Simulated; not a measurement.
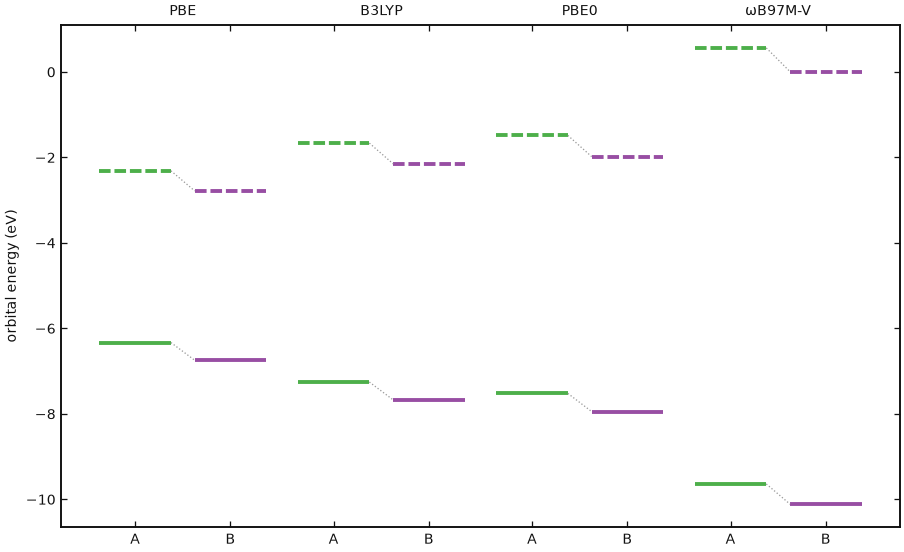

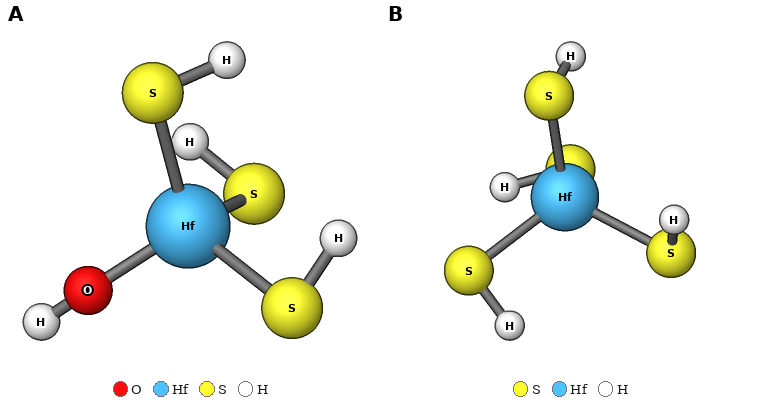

One change: A, HfH₄S₃O (SMILES [OH][Hf]([SH])([SH])[SH]), becomes B, HfH₄S₄ (SMILES [SH][Hf]([SH])([SH])[SH]). OH on Hf is replaced by SH. HOMO (solid) and LUMO (dashed) computed in def2-TZVPP at PBE0-D4/def2-TZVP geometries, both minima by their frequencies, gas phase. Empty levels above zero depend strongly on the basis.

Question: What does the change do to HOMO and LUMO?

Answer: PBE: the HOMO falls by 0.41 eV, the LUMO falls by 0.47 eV, and the separation goes from 4.02 to 3.96 eV. B3LYP: the HOMO falls by 0.42 eV, the LUMO falls by 0.49 eV, and the separation goes from 5.59 to 5.52 eV. PBE0: the HOMO falls by 0.43 eV, the LUMO falls by 0.50 eV, and the separation goes from 6.04 to 5.96 eV. ωB97M-V: the HOMO falls by 0.47 eV, the LUMO falls by 0.56 eV, and the separation goes from 10.20 to 10.12 eV.

Question: Do the functionals agree on the effect?

Answer: They agree on the direction for both levels; the HOMO shift lies between −0.47 and −0.41 eV and the LUMO shift between −0.56 and −0.47 eV, while the separations themselves differ by up to 6.2 eV between functionals.

Caveats: core potentials past krypton; spin-orbit coupling is left out, and with Hf it can shift these values.
